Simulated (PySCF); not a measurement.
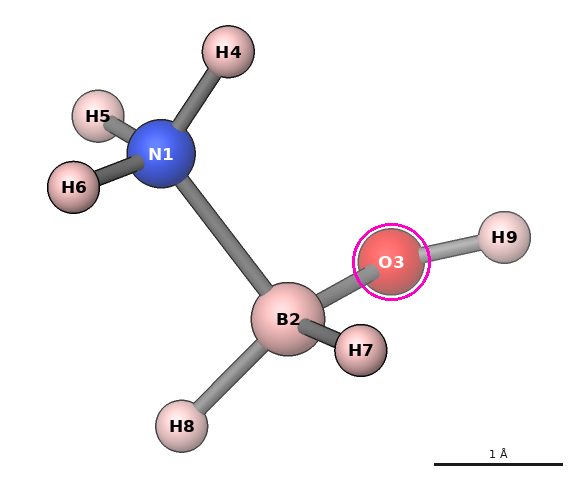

Orthographic view. Distant atoms are faded towards the background colour. The geometry was computed by an optimisation with PBE0-D3(BJ)/def2-SVP. No frequency run is at hand to confirm it as a minimum.

### Which atoms are bonded to the circled atom?

The circled atom is O3; it is bonded to B2, H9.

### Of N1 and H5, which is nearer the viewer?

N1; the bond to H5 points away from the viewer, so it looks shorter than its 1.02 Å.

### What is the shortest path along bonds from the circled atom to H6?

O3–B2–N1–H6, 3 bonds; through space the two are 3.37 Å apart.

### Which two atoms are farthest apart in space?

H6 and H9, 3.90 Å.

The PBE0-D3(BJ)/def2-SVP geometry optimisation behind this (9 atoms in its input) took 18 s of wall time on one thread of Arm Neoverse N1, with a peak memory of 0.31 GiB. The host was shared with other jobs.
